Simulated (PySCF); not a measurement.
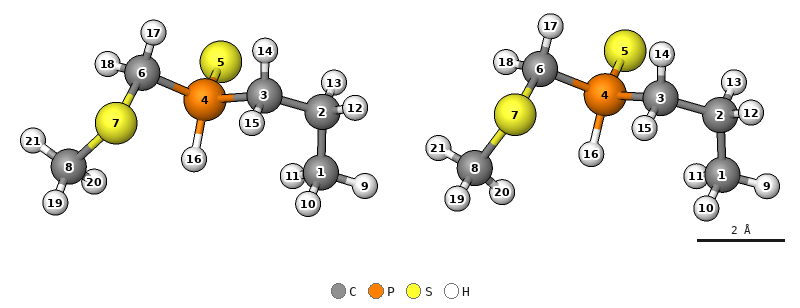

Two geometries of C5H13PS2, drawn at one scale. One is the start of a relaxation, the other its converged end. Style: ball-and-stick. Shown face on.

These are results of PBE0-D3(BJ)/def2-SVP geometry optimisation, gas phase (PySCF), not measurements. 

Q: Which one is relaxed?

A: The right one is the relaxed one. The start comes from GFN2-xTB. Its atoms were then displaced at random by about 0.01 Å. Over 6 geometry steps the energy falls by 16.9 kJ/mol. The atom that moves furthest after the best rigid fit is H20 (0.42 Å). By element the largest moves are H 0.42 Å, S 0.28 Å, C 0.19 Å, P 0.13 Å. Among the contacts that change: C3–P4 1.866 → 1.829 Å, C1–H11 1.071 → 1.102 Å, P4–H16 1.400 → 1.426 Å, P4–C6 1.815 → 1.838 Å. Among the angles between lasting bonds that change: S7–C8–H20 107.8° → 112.3°, C1–C2–C3 110.6° → 114.1°, H19–C8–H21 112.2° → 108.7°. The run took 2.2 min on 1 thread of Arm Neoverse V2 (shared host).
